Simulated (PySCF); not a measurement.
C4H13GeN (SMILES [CH3][GeH2][NH]C(C)C)

```xyz
19

C     3.0629   -0.4712   -0.3846
Ge    1.3425   -0.4309    0.5616
N     0.0739   -0.2159   -0.7243
C    -1.3301    0.0864   -0.5035
C    -1.8796   -0.8109    0.5948
C    -1.5615    1.5596   -0.1581
H     3.8724   -0.7318    0.2907
H     3.2934    0.4956   -0.8254
H     3.0357   -1.2094   -1.1816
H     1.3441    0.6361    1.6472
H     1.0531   -1.7358    1.2553
H     0.4136    0.3033   -1.5236
H    -1.8633   -0.1385   -1.4399
H    -1.6789   -1.8517    0.3543
H    -1.3928   -0.5714    1.5396
H    -2.9516   -0.6690    0.7034
H    -1.1832    2.2005   -0.9524
H    -1.0386    1.8044    0.7652
H    -2.6220    1.7598   -0.0260
```

Geometry: GFN2-xTB.

The calculation used B3LYP/def2-SVPD, SCF density, gas phase (PySCF).

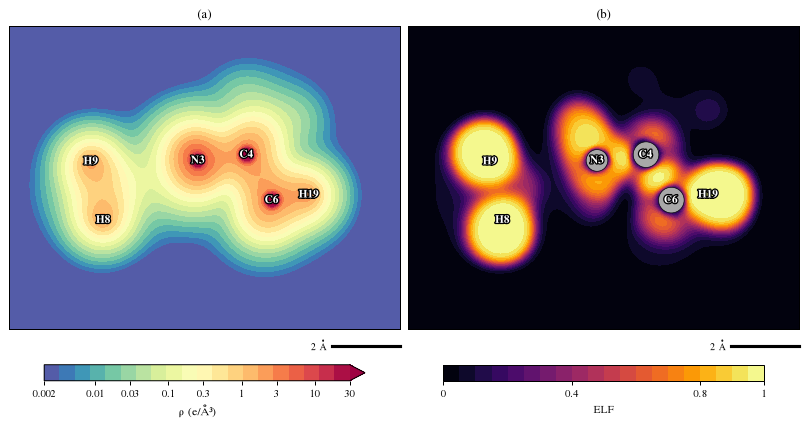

Figure 1. (a) total electron density; (b) electron localisation function on the plane of atoms N3, C4 and C6. Grey discs cover the atomic cores in the ELF map.

Q: What do the fields say about this system?

A: The plane passes through N, C and H nuclei. C–N (1.45 Å): ρ at the midpoint is about 1.9 e/Å³; the ELF peaks at about 0.95 between the atoms: localised, covalent bonding. C–C (1.53 Å): ρ is about 1.7 e/Å³ halfway; the ELF peaks at about 0.95 between the atoms, as expected for a shared electron pair. C–H (1.09 Å): the density is about 2 e/Å³ at the midpoint; the ELF climbs to about 1 towards the hydrogen, as it does in any bond to H; an ordinary covalent bond to hydrogen. The ELF also peaks beside N3, away from the bonds: lone-pair regions.

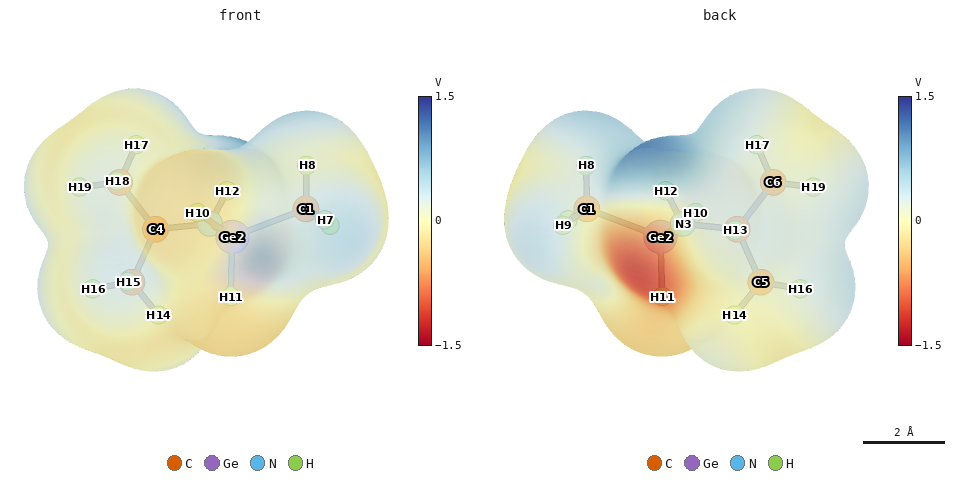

Figure 2. The molecular electrostatic potential painted on the density surface at 0.001 e/bohr³, seen from the front and from behind; the colour scale runs from red (negative) to blue (positive).

Q: Which sites attract a positive test charge, and which a negative one?

A: A positive charge is drawn to the negative regions and a negative charge to the positive ones. The most negative region (about −1.1 V) lies over N3, the most positive (about +1.0 V) over H12. N3 is a likely acceptor of a hydrogen bond.

Q: How polar is the molecule by this calculation?

A: Its dipole moment is 0.86 D.

Run time: the TDDFT B3LYP/def2-SVPD run behind this (19 atoms in its input) needed 1.8 min of wall time on one thread of Arm Neoverse N1, with a peak memory of 0.91 GiB. The host was shared, so the time is rough.
